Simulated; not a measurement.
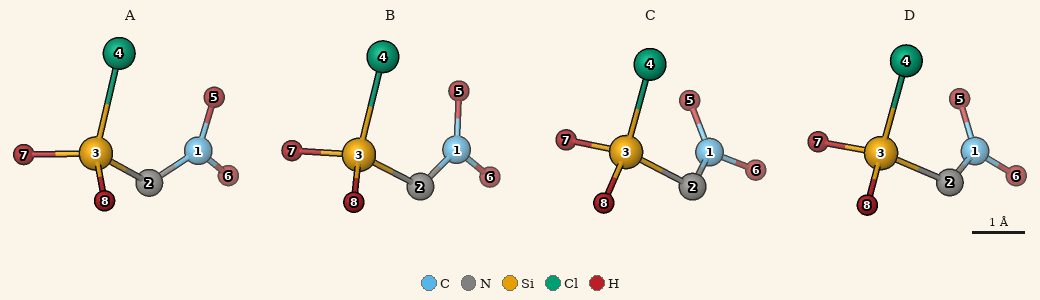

4 geometries from one relaxation of CH₄ClNSi (coarse preliminary run), in shuffled order. A ball-and-stick model, seen from a free direction.

The start comes from a force field.

Theory: RKS PBE-D4/def2-SVP. (force threshold 0.03 eV/Å; at most 200 steps)

Order the frames from highest to lowest energy.

Answer. C, D, B, A. They are steps 0, 6, 9, 14, at +13.0 kcal/mol, +4.27 kcal/mol, +2.17 kcal/mol relative to the last. H5 moves most after the best rigid fit: 1.06 Å. Largest moves by element: H 1.06 Å, N 0.64 Å, Cl 0.41 Å, Si 0.22 Å, C 0.17 Å. Near-neighbour distances that change, for instance: Si3–Cl4 1.954 → 2.098 Å, C1–H6 1.168 → 1.115 Å, C1–N2 1.239 → 1.273 Å, Si3–H7 1.516 → 1.497 Å. Bond angles that change, for instance: C1–N2–Si3 114.5° → 127.6°, N2–C1–H5 129.2° → 124.1°, H5–C1–H6 111.2° → 115.7°. Among other motions, groups turn about N2–Si3 by about 65°. Over 13 accepted moves (14 points after the start) the energy falls by 13.0 kcal/mol. Largest force component: 3.8 eV/Å at the start, 0.0089 eV/Å at the end. The line search rejected the trial step at point 4 of the run, counted from 0. The run took 24 s on 2 threads of Arm Neoverse V1 (shared host).
